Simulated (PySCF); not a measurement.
# C$_{4}$H$_{6}$F$_{3}$OSi (doublet): what the fields show

```xyz
15

C    -0.7472    1.7254   -0.1508
Si   -0.5415   -0.1508   -0.0117
C    -2.0319   -1.3087   -0.1001
C     1.1149   -0.9463    0.1420
O     1.2990   -2.1664    0.2181
C     2.2955    0.0234    0.1858
F     3.4870   -0.5540    0.2508
F     2.1993    0.8664    1.2422
F     2.2995    0.8316   -0.9015
H    -0.0257    2.2542    0.4674
H    -0.6071    2.0648   -1.1745
H    -1.7431    2.0253    0.1643
H    -2.7071   -1.1585    0.7390
H    -2.6022   -1.1564   -1.0133
H    -1.6940   -2.3419   -0.0796
```

Geometry: GFN2-xTB.

All numbers below come from UKS B3LYP, pcH-1 on C F H O Si, non-relativistic, mean-field spin-orbit, GIAO in PySCF 2.14.0, density-fitted response routines.

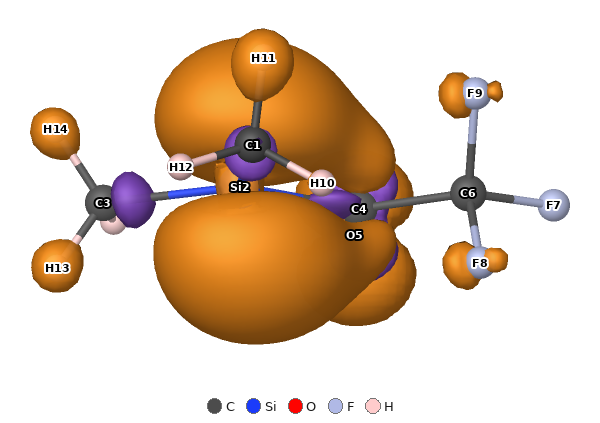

Figure 1. Isosurfaces of the spin density at +0.015 (orange) and −0.015 e/Å³ (purple), seen from one side.

Question: Which atoms carry the spin?

Answer: The unpaired spin (1 electron) lies mostly on Si2 (about 0.5), O5 (about 0.3) and C4 (about 0.1), in electrons by Hirshfeld's partition.

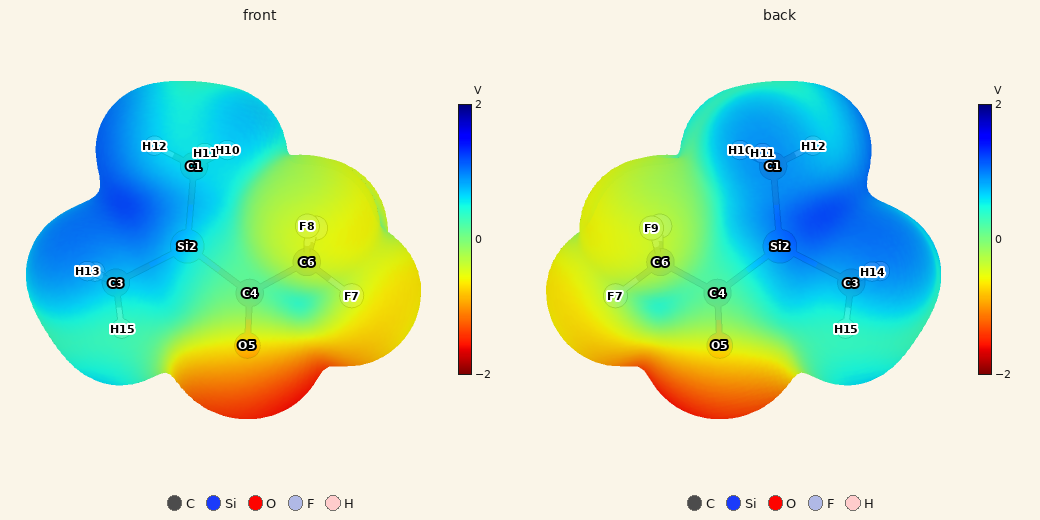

Figure 2. The molecular electrostatic potential painted on the density surface at 0.001 e/bohr³, seen from the front and from behind; the colour scale runs from red (negative) to blue (positive).

Question: Which sites attract a positive test charge, and which a negative one?

Answer: A positive charge is drawn to the negative regions and a negative charge to the positive ones. The most negative region (about −1.5 V, or −35 kcal/mol for a unit charge) lies over O5, the most positive (about +1.2 V, or +28 kcal/mol for a unit charge) over Si2. O5 is a likely acceptor of a hydrogen bond.

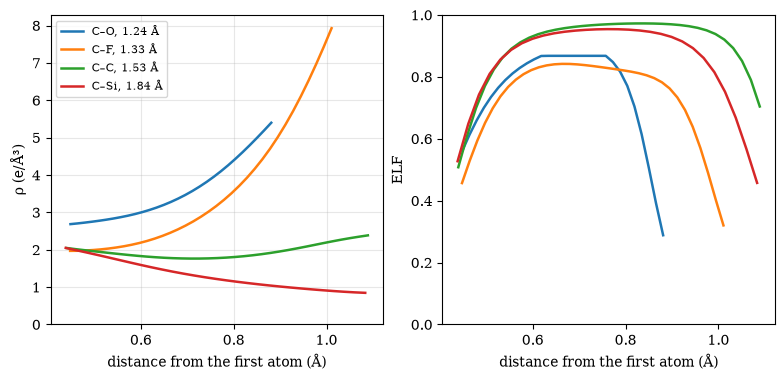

Figure 3. Total electron density and electron localisation function along straight lines between neighbouring atoms. The curves leave out the atomic cores.

Question: Compare the contacts.

Answer: C–O (1.24 Å): ρ at the midpoint is about 3.1 e/Å³; the ELF peaks at about 0.85 between the atoms: a polar covalent bond.
C–F (1.33 Å): ρ at the midpoint is about 2.5 e/Å³; the ELF peaks at about 0.85 between the atoms (a polar covalent bond).
C–C (1.53 Å): ρ is about 1.8 e/Å³ halfway; the ELF peaks at about 1 between the atoms: localised, covalent bonding.
C–Si (1.84 Å): ρ at the midpoint is about 0.99 e/Å³; the ELF peaks at about 0.95 between the atoms, as expected for localised, covalent bonding.

Run time: the PySCF run behind this (15 atoms in its input) needed 95 s of wall time on one thread of Arm Neoverse V2, with a peak memory of 1 GiB. The host was shared with other jobs.
